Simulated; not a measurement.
**One crystal, many levels of theory: TeWSe (2H monolayer)**

Wanted: a ladder of band gaps for TeWSe (2H monolayer), cheapest first.

Main program and level: unnamed code; density functionals, hybrids and G0W0, plane waves, PAW.

## Step 1: Starting point

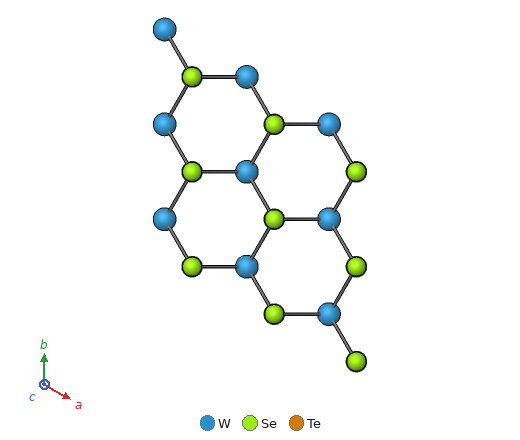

The cell as given, from above (tungsten blue, selenium green, tellurium orange). 3×3×1 cells are drawn.

The cell holds 3 atoms: 1 W, 1 Se and 1 Te. Cell: a = 3.344 Å, b = 3.344 Å, c = 30.200 Å, α = 90.0°, β = 90.0°, γ = 120.0°. Vacuum lies along c.

The structure was relaxed with PBEsol-D3(BJ). At the settings of the band run the largest force is still 0.08 eV/Å. The runs that relaxed it are not among those shown. Spin-orbit coupling is left out unless a step names it. The Coulomb interaction is cut off across the vacuum.

## Step 2: PBEsol on the 6×6×1 mesh

The cheap functional maps the bands first; the places of the edges decide which points the dearer methods must see.

This step: DFT, PBEsol, plane waves, PAW; PAW set soft_1.

input.yaml reads:

```yaml
crystal:
  lattice:
    - [3.3435786038, 0.0, 0.0]
    - [-1.6717893019, 2.8956240105, 0.0]
    - [0.0, 0.0, 30.2]
  atoms:
    - { symbol: W, position: [0.3333333333, 0.6666666667, 0.5041386363] }
    - { symbol: Se, position: [0.6666666667, 0.3333333333, 0.5581009064] }
    - { symbol: Te, position: [0.6666666667, 0.3333333333, 0.4418990936] }
  periodic: [true, true, false]
kpoints:
  mp_grid: { grid: [6, 6, 1] }
  band_path:
    path:
      - [0, 0, 0]
      - [0.5, 0, 0]
      - [0.3333333333333, 0.3333333333333, 0]
      - [0, 0, 0]
    npoints: 10
hamiltonian:
  xc: pbesol
  pseudopotentials: { kind: paw, paw: { folder: soft_1 }, xc_functional: pbe }
scf:
  occupations: { method: fermi_dirac, width: 0.02 }
  n_extra_bands: 5
output:
  eigenvalues: true
  forces: true
  stress: true
  write_density: true
  write_potential: true
  elf: true
  volumetric_format: npy
```

Command:

```sh
dft run input.yaml --threads 4 --pin off --max-ram 17510MiB --backend cpu --events-out ev --progress --plain --runs-dir out
```

Numbers of over 12 decimals in the logs are rounded to 6 here.

Output:

```text
scf.n_extra_bands = 5 over 23 filled bands (N_el = 46.0): the run solves 28 bands
Engine: dft, aarch64-unknown-linux-gnu
Pseudopotentials: kind: paw
Pseudopotential: W, paw, valence charge 14, recommended cutoff 420 eV (normal), soft_1/W.paw
Pseudopotential: Se, paw, valence charge 16, recommended cutoff 420 eV (normal), soft_1/Se.paw
Pseudopotential: Te, paw, valence charge 16, recommended cutoff 420 eV (normal), soft_1/Te.paw
Functional definition: PBEsol
  exchange = pbesol_x
  correlation = pbesol_c
Crystal: 3 atoms, lattice volume = 292.389 Å³
Basis set: ecut = 420 eV, 5789 PW (Γ), exchange–correlation on 48×48×432 points (8 copies of the dense FFT grid, shifted against one another)
Bands: 28, of which v1, the nominal top of the filled ones, is band 23 counted from 1 (22 counted from 0)
Symmetry: 6 space group operations
Space group: P3m1 (ITA 156), of the structure as read, at distance tolerance 6.6e-5 Å
k-points: 7 of 36 (time reversal used)
Non-local potential: W, projectors of the file, l = 0: 3, l = 1: 2, l = 2: 2, l = 3: 1
Non-local potential: Se, projectors of the file, l = 0: 2, l = 1: 2, l = 2: 3, l = 3: 1
Non-local potential: Te, projectors of the file, l = 0: 2, l = 1: 2, l = 2: 2, l = 3: 1
PAW form: soft (Blöchl's): semilocal exchange-correlation on the pseudo side does not see the compensation charge
PAW frozen core: W, regenerated for the run's functional, and the local potential with it (the file was generated under x = pbe(κ = 0.804, μ = 0.219515), c = pbe(β = 0.066725))
PAW frozen core: Se, regenerated for the run's functional, and the local potential with it (the file was generated under x = pbe(κ = 0.804, μ = 0.219515), c = pbe(β = 0.066725))
PAW frozen core: Te, regenerated for the run's functional, and the local potential with it (the file was generated under x = pbe(κ = 0.804, μ = 0.219515), c = pbe(β = 0.066725))
PAW one-centre angular grid: W, 590 points (default); XC on 64 Gauss nodes
PAW one-centre angular grid: Se, 590 points (default); XC on 64 Gauss nodes
PAW one-centre angular grid: Te, 590 points (default); XC on 64 Gauss nodes
Initial density: superposition of atomic densities (neutral atoms: chi_scale 0, normalization atom)
Initial wavefunctions: pseudopotential atomic-orbital guess
Functional: x = pbesol(κ = 0.804, μ = 0.123457), c = pbesol(β = 0.046)
SCF iter   1: F=—  HF=-22584.744909 eV  |F-HF|=—  |Δ(HF+E_count)|=         —  Δρ=1.52e-2  dr2=2.79e0  ethr=3.10e-3  ⟨swp⟩=17.0  Hψ=1525  notcnv=0
preconditioner: auto → Resta (q_TF=auto, 2.005 Å⁻¹)  ε∞=2.2  [insulator: Δε(μ)=1.435 eV  Ē_g=8.537 eV  σ=0.020 eV  W_gap=1.00  n_scr=18 (ndim 8)  ℏωp=9.2 eV  f_vac=0.747  D(μ)=0.00/eV (n_scr^D=0)  ε∞_Penn≈2.2  vacuum switching on, ρ_ref=5.3e-3 e/Å³]
SCF iter   2: F=—  HF=-22584.736608 eV  |F-HF|=—  |Δ(HF+E_count)|=   8.30e-3  Δρ=1.49e-2  dr2=4.94e0  ethr=3.10e-3  ⟨swp⟩=5.1  Hψ=450  notcnv=0  defer=7
SCF iter   3: F=—  HF=-22584.323564 eV  |F-HF|=—  |Δ(HF+E_count)|=   4.13e-1  Δρ=7.07e-3  dr2=5.08e-1  ethr=3.10e-3  ⟨swp⟩=4.1  Hψ=395  notcnv=0  defer=7
SCF iter   4: F=—  HF=-22584.277411 eV  |F-HF|=—  |Δ(HF+E_count)|=   4.62e-2  Δρ=3.56e-3  dr2=1.28e-1  ethr=1.10e-3  ⟨swp⟩=3.6  Hψ=325  notcnv=0  defer=7
SCF iter   5: F=—  HF=-22584.263307 eV  |F-HF|=—  |Δ(HF+E_count)|=   1.41e-2  Δρ=1.37e-3  dr2=4.20e-3  ethr=2.79e-4  ⟨swp⟩=3.0  Hψ=338  notcnv=0  defer=7
SCF iter   6: F=—  HF=-22584.263664 eV  |F-HF|=—  |Δ(HF+E_count)|=   3.58e-4  Δρ=4.95e-4  dr2=8.33e-4  ethr=9.13e-6  ⟨swp⟩=3.6  Hψ=449  notcnv=0  defer=7
SCF iter   7: F=—  HF=-22584.263705 eV  |F-HF|=—  |Δ(HF+E_count)|=   4.07e-5  Δρ=1.38e-4  dr2=5.29e-5  ethr=1.81e-6  ⟨swp⟩=2.9  Hψ=308  notcnv=0  defer=7
SCF iter   8: F=—  HF=-22584.263713 eV  |F-HF|=—  |Δ(HF+E_count)|=   8.29e-6  Δρ=3.93e-5  dr2=4.87e-6  ethr=1.15e-7  ⟨swp⟩=4.1  Hψ=435  notcnv=0  defer=6
SCF iter   9: F=—  HF=-22584.263719 eV  |F-HF|=—  |Δ(HF+E_count)|=   5.72e-6  Δρ=9.82e-6  dr2=4.71e-7  ethr=1.06e-8  ⟨swp⟩=4.3  Hψ=410  notcnv=0  defer=6
SCF iter  10: F=-22584.263719 eV  HF=-22584.263719 eV  |F-HF|=4.43e-8  |Δ(HF+E_count)|=   2.00e-7  Δρ=3.12e-6  dr2=2.99e-8  ethr=2.17e-10  ⟨swp⟩=28.0  Hψ=2128  notcnv=0
SCF 1 converged in 10 iterations: F = -22584.263719 eV  dr2 = 2.99e-8
[...]
NSCF: frozen V_eff on 31 k-points
WARN: The input density's exchange-correlation potential varies sharply where the density is thin. Do not read a vacuum level from v_tot or v_xc, or from such a field of the output density. On a cell that repeats whose density bears no net charge and no dipole along the vacuum's axis use v_es (v_loc + v_h of the components); under efield.dipole_correction with no amplitude use v_es + v_field, which holds any external [...]
SCF converged after 10 iterations
Free energy (F): -22584.263719 eV
Harris-Foulkes:  -22584.263719 eV  (|F-HF|=4.43e-8)
Internal energy: -22584.263719 eV  (E = F + TS)
E sigma→0 (E₀):  -22584.263719 eV
Fermi energy:    -4.232093 eV
--- Per-component energies (eV) ---
  E_band       = -1532.256799
  E_kinetic    = 708.875267
  E_local      = -118728.767214  (includes V_loc(G=0)·N_el)
  E_nonlocal   = -305.758979
  E_hartree    = 58984.997395
  E_xc         = -473.090887
  E_vxc        = -424.856081  (∫ρ·V_xc dr)
  E_paw        = -15132.308749  (= ΣΔE_a)
  E_vpaw       = -751.720305  (= ΣTr[D̂ρ^β])
  E_aug_tail   = -0.000134  (compensation charges beyond the density's cutoff)
  E_ewald      = 52360.184462
  E_core_change = 1.605121  (= ΣΔE_core)
  E_smearing   = -0.000000  (= −TS)
  E_closure    = 0.000000  (closes the sum)
  Σ components = -22584.263719   (vs F -22584.263719, Δ=0.00e0)
--- Forces (eV/Å), atoms counted from 1 ---
  atom   1  W      0.00000000     0.00000000     0.02040641
  atom   2  Se     0.00000000    -0.00000000     0.05844754
  atom   3  Te     0.00000000    -0.00000000    -0.07886268
  max |Σ_I F_I| component: 8.72e-6 eV/Å
--- 2D stress c σ (N/m, compression-positive) ---
        1.711142       0.000000       0.000000
        0.000000       1.711142       0.000000
        0.000000       0.000000       0.000000
  P = ½ c Tr σ = 1.7111 N/m
--- Band table (eV; the first three rows and the last of 7) ---
  k-point 0: bands = [... 19 lower, -7.0705, -5.6611, -5.6611, -5.3388, -1.8644 (-1.8644°), -1.8644 (-1.8644°), -0.9891, -0.9640, ... 1 higher]
  k-point 1: bands = [... 19 lower, -6.9127, -6.2134, -6.0030, -5.4352, -2.7634, -2.2621, -2.0000, -1.0230, ... 1 higher]
  k-point 2: bands = [... 19 lower, -7.3653, -6.9184, -6.1058, -5.6115, -3.1472, -2.5924, -1.6763, -0.6281, ... 1 higher]
  k-point 6: bands = [... 19 lower, -8.3842, -8.3477, -7.0849, -4.9672, -3.3258, -2.5788, -1.5017, -0.2061, ... 1 higher]
  ° read free of the cell's end (the report's vacuum.weakly_bound_levels)
```

It took 5.3 s on 4 threads of Arm Neoverse V1, shared host; peak memory 0.62 GiB; 20 s of CPU time.

This step gave:

```
filled bands                    : 23
gap                             : 1.468 eV
valence top at                  : K
conduction bottom at            : k = (0.200, 0.200, 0.000)
least direct gap                : 1.641 eV
cell height                     : 30.2 Å
thickness between outer atoms   : 3.509 Å
ionisation potential (top face) : 5.306 eV
electron affinity (top face)    : 3.838 eV
```

The gap is indirect, with the least direct gap 0.17 eV higher.

## Step 3: PBEsol+SOC on the 6×6×1 mesh

The many-body steps leave out spin-orbit coupling, so its effect is taken from a two-component run, with twice the bands.

This step: DFT, PBEsol with spin-orbit coupling, plane waves, PAW; PAW set soft_1.

input.yaml reads:

```yaml
crystal:
  lattice:
    - [3.3435786038, 0.0, 0.0]
    - [-1.6717893019, 2.8956240105, 0.0]
    - [0.0, 0.0, 30.2]
  atoms:
    - { symbol: W, position: [0.3333333333, 0.6666666667, 0.5041386363] }
    - { symbol: Se, position: [0.6666666667, 0.3333333333, 0.5581009064] }
    - { symbol: Te, position: [0.6666666667, 0.3333333333, 0.4418990936] }
  periodic: [true, true, false]
kpoints:
  mp_grid: { grid: [6, 6, 1] }
  band_path:
    path:
      - [0.0, 0.0, 0.0]
      - [0.5, 0.0, 0.0]
      - [0.3333333333, 0.3333333333, 0.0]
      - [0.2, 0.2, 0.0]
    npoints: 1
hamiltonian:
  xc: pbesol
  pseudopotentials: { kind: paw_fr, paw: { folder: soft_1 }, xc_functional: pbe }
scf:
  occupations: { method: fixed }
  n_extra_bands: 10
magnetization:
  noncollinear: true
  spin_orbit: true
output:
  eigenvalues: true
  forces: true
  stress: true
```

Output:

```text
[...]
non-collinear run that drives no moment, with spin-orbit: no starting moment large enough to seed its density (crystal.atoms[].spin), no starting occupations that ask for one, no magnetisation constraint and no magnetic field, so the semilocal B_xc is pinned to zero
Crystal: 3 atoms, lattice volume = 292.389 Å³
Basis set: ecut = 420 eV, 5789 PW (Γ), exchange–correlation on 48×48×432 points (8 copies of the dense FFT grid, shifted against one another)
Bands: 56, of which v1, the nominal top of the filled ones, is band 46 counted from 1 (45 counted from 0)
Symmetry: 6 space group operations + 6 with time reversal
[...]
k-points: 7 of 36 (time reversal used)
Projection manifold: j_resolved (fully-relativistic pseudo-atomic orbitals)
[...]
atom   1  W      0.00000000     0.00000000     0.03197425
  atom   2  Se     0.00000000    -0.00000000     0.07205042
  atom   3  Te    -0.00000000    -0.00000000    -0.10403649
  max |Σ_I F_I| component: 1.18e-5 eV/Å
--- 2D stress c σ (N/m, compression-positive) ---
        1.711048       0.000000       0.000000
        0.000000       1.711048       0.000000
        0.000000       0.000000       0.000000
  P = ½ c Tr σ = 1.7110 N/m
--- Band table (eV; the first three rows and the last of 7) ---
  k-point 0: bands = [... 42 lower, -5.4818, -5.4818, -5.2050, -5.2050, -1.9867 (-1.9867°), -1.9867 (-1.9867°), -1.7393 (-1.7393°), -1.7393 (-1.7393°), ... 6 higher]
  k-point 1: bands = [... 42 lower, -5.9556, -5.8565, -5.4460, -5.3193, -2.7651, -2.7583, -2.3049, -2.2153, ... 6 higher]
  k-point 2: bands = [... 42 lower, -6.1367, -6.0863, -5.5691, -5.5285, -3.2341, -3.0346, -2.5917, -2.5811, ... 6 higher]
  k-point 6: bands = [... 42 lower, -7.1361, -7.0603, -5.1585, -4.7321, -3.3831, -3.3203, -2.5377, -2.5097, ... 6 higher]
  ° read free of the cell's end (the report's vacuum.weakly_bound_levels)
[key lines of the parts left out:]
SCF converged after 10 iterations
Magnetization: |M| = 0.0000 μB,  M = (+0.0000, +0.0000, +0.0000) μB
Free energy (F): -22611.200179 eV
Fermi energy:    -4.732120 eV
```

Elapsed: 17 s, on 4 threads; peak memory 1.5 GiB; 67 s of CPU time.

This step gave:

| Item | Value |
| --- | --- |
| gap | 1.148 eV |
| valence top at | K |
| conduction bottom at | k = (0.200, 0.200, 0.000) |
| least direct gap | 1.349 eV |
| cell height | 30.2 Å |
| thickness between outer atoms | 3.509 Å |
| ionisation potential (top face) | 5.073 eV |
| electron affinity (top face) | 3.925 eV |

The gap stands −0.32 eV against PBEsol.

## Step 4: HSE06 on the 6×6×1 mesh

HSE06 mixes in a quarter of exact exchange at short range. Exchange couples all pairs of k points, which makes a full band path dear, so levels are read on the mesh and at chosen points.

This step: DFT, HSE06, plane waves, PAW; PAW set soft_1.

input.yaml, the sections that differ from step 3:

```yaml
hamiltonian:
  xc: hse06
  pseudopotentials: { kind: paw, paw: { folder: soft_1 } }
scf:
  occupations: { method: fixed }
  n_extra_bands: 5
output:
  eigenvalues: true
# crystal, kpoints: as in step 3
# magnetization: removed
```

Output:

```text
[...]
davidson cushion auto → on  (no smearing: the cushion is to keep the highest requested band from converging to the state above it; pin scf.eigensolver.cushion to override)
Crystal: 3 atoms, lattice volume = 292.389 Å³
Basis set: ecut = 420 eV, 5789 PW (Γ)
Bands: 28, of which v1, the nominal top of the filled ones, is band 23 counted from 1 (22 counted from 0)
[... 1 set-up line as in the run before ...]
[...]
k-points: 7 of 36 (time reversal used)
[...]
k-point 0: bands = [... 19 lower, -7.7060, -6.0686, -6.0686, -5.6806, -1.5173, -1.5173, -0.9117, -0.5800, ... 1 higher]
  k-point 1: bands = [... 19 lower, -7.5147, -6.7044, -6.4645, -5.8224, -2.4916, -1.9046, -1.6910, -0.6061, ... 1 higher]
  k-point 2: bands = [... 19 lower, -8.0038, -7.5144, -6.5683, -6.0638, -2.8975, -2.3140, -1.2707, -0.1420, ... 1 higher]
  k-point 6: bands = [... 19 lower, -9.1590, -9.0880, -7.7255, -5.2416, -3.1070, -2.2749, -1.0858, 0.2961, ... 1 higher]
  the weakly bound empty levels are not read free of the cell's end (exact_exchange)
[key lines of the parts left out:]
Free energy (F): -22842.708698 eV
Fermi energy:    -5.241617 eV
```

It took 84 s on 4 threads; peak memory 4.3 GiB; 5.2 min of CPU time.

This step gave:

| Property | Result |
| --- | --- |
| gap | 1.934 eV |
| valence top at | K |
| conduction bottom at | k = (0.200, 0.200, 0.000) |
| least direct gap | 2.135 eV |
| ionisation potential (top face) | 5.628 eV |
| electron affinity (top face) | 3.693 eV |

The gap stands +0.47 eV against PBEsol.

## Step 5: G0W0@PBEsol, 6×6×1 mesh, 347 empty bands, screening to 65 eV, PAW set soft_1 files

Now the one-shot GW correction: screening in the RPA, then the self-energy of the levels asked for. This step takes PAW set soft_1 files.

This step: G0W0 on PBEsol, plane waves, PAW; PAW set soft_1.

input.yaml reads:

```yaml
crystal:
  lattice:
    - [3.3435786038, 0.0, 0.0]
    - [-1.6717893019, 2.8956240105, 0.0]
    - [0.0, 0.0, 30.2]
  atoms:
    - { symbol: W, position: [0.3333333333, 0.6666666667, 0.5041386363] }
    - { symbol: Se, position: [0.6666666667, 0.3333333333, 0.5581009064] }
    - { symbol: Te, position: [0.6666666667, 0.3333333333, 0.4418990936] }
  periodic: [true, true, false]
kpoints:
  mp_grid: { grid: [6, 6, 1] }
hamiltonian:
  xc: pbesol
  pseudopotentials: { kind: paw, paw: { folder: soft_1 }, xc_functional: pbe }
scf:
  occupations: { method: fixed }
  convergence: { dr2_threshold: 1.0e-10 }
gw:
  n_empty_bands: 347
  ecut_chi: 65.0
  qp_bands: [v2, c2]
  qp_kpoints: band_edges
  screening: { model: contour_deformation }
```

Output:

```text
[...]
Crystal: 3 atoms, lattice volume = 292.389 Å³
Basis set: ecut = 420 eV, 5789 PW (Γ)
Bands: 28, of which v1, the nominal top of the filled ones, is band 23 counted from 1 (22 counted from 0)
[... 1 set-up line as in the run before ...]
[...]
k-points: 7 of 36 (time reversal used)
[...]
1    25     -2.2616   -13.3223    -3.7828   -17.7891  0.7382    -1.5601    -1.5777  root
[...]
6    22     -7.0844   -18.7675     2.1800   -16.3603  0.7073    -7.3134    -7.3117  root
     6    23     -4.9667   -17.7822     0.4450   -17.3326  0.7289    -4.9712    -4.9712  root
     6    24     -3.3253   -15.2298    -3.6684   -19.5798  0.7229    -2.6291    -2.6438  root
     6    25     -2.5783   -12.7910    -3.7058   -17.1142  0.7357    -1.9479    -1.9609  root
[key lines of the parts left out:]
SCF converged after 14 iterations
Free energy (F): -22584.263747 eV
Fermi energy:    -4.966687 eV
```

The job ended after 3.4 min (4 threads; peak memory 3.1 GiB).

Numbers from this step:

| Property | Result |
| --- | --- |
| bands summed | 370 |
| plane waves in the screening matrix | 339 |
| G0W0 gap on the mesh | 2.064 eV |
| k of the valence top | 0.3333, 0.3333, 0 |
| k of the conduction bottom | 0.1667, 0.1667, 0 |
| starting gap on the mesh | 1.492 eV |
| least direct G0W0 gap on the computed points | 2.327 eV |

The gap on the mesh goes from 1.49 eV to 2.06 eV, a correction of +0.57 eV. Between the two edge states, bare exchange in place of the xc potential would open the gap by 4.30 eV, and correlation takes back 3.73 eV. The start differs from the 1.47 eV found before because this mesh misses an edge.

## Step 6: All levels together

Times are wall times on 4 threads of Arm Neoverse V1, shared host, good to a factor of about two. G0W0 rows are gaps on the mesh, lowered by the amount that the mesh misses the start's edges, a rough step that assumes the same correction there, and left as they are where G0W0 moved an edge. Each GW time includes its own self-consistent start, and the row with a band path holds that path's cost.

```
      level   mesh  empty bands, cutoff  gap (eV)  least direct gap (eV)     time
     PBEsol  6×6×1                    -      1.47                   1.64    5.3 s
 PBEsol+SOC  6×6×1                    -      1.15                   1.35     17 s
      HSE06  6×6×1                    -      1.93                   2.13     84 s
G0W0@PBEsol  6×6×1           347, 65 eV      2.04                      -  3.4 min
```

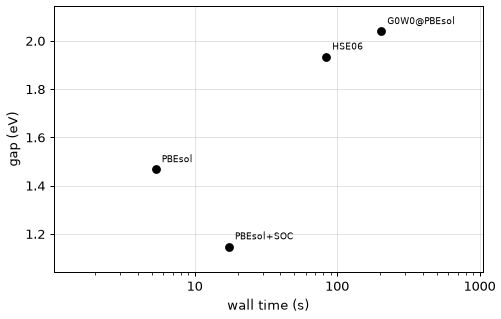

Gap against wall time for each level.

## Step 7: Outcome

- PBEsol: 1.47 eV
- PBEsol+SOC: 1.15 eV
- HSE06: 1.93 eV
- G0W0@PBEsol: 2.04 eV (370 bands)
- how G0W0 is read: gap on the mesh, lowered by the amount that the mesh misses the start's edges, a rough step that assumes the same correction there
- known limits: not at the basis limit; coarse mesh for a sheet; no spin-orbit coupling

The lowest rung within 0.25 eV of G0W0@PBEsol is HSE06 (1.93 eV). Of the functionals, HSE06 lies nearest G0W0@PBEsol (−0.11 eV), at 0.41 times its time. Spin-orbit coupling changes the PBEsol gap by −0.32 eV; only rows marked SOC hold it. Bands and cutoff are finite, so the gap is not at the basis limit. The miss can reach some tenths of an eV and take either sign; the mesh is an error of its own. The mesh in the plane is coarse for a sheet; gap and any exciton binding can still move on denser ones.

[Paths, hosts, dates, memory and timing lines, banners, echoed tables and standing remarks are left out of the program output.]

[Logs are printed without paths, hosts, clocks, repeated set-up lines and the standing remarks that a program may print on its own settings, such as how far it seeks lower states.]

[Runs of the session that timed out or met a known fault of the program may be left out.]

[Cells called generated may have been cut or substituted from an entry of the Crystallography Open Database or the Materials Project.]

[Hosts, paths, dates, database ids (printed as entryN), source tags and the programs' standing remarks are cut or masked in the printed files.]
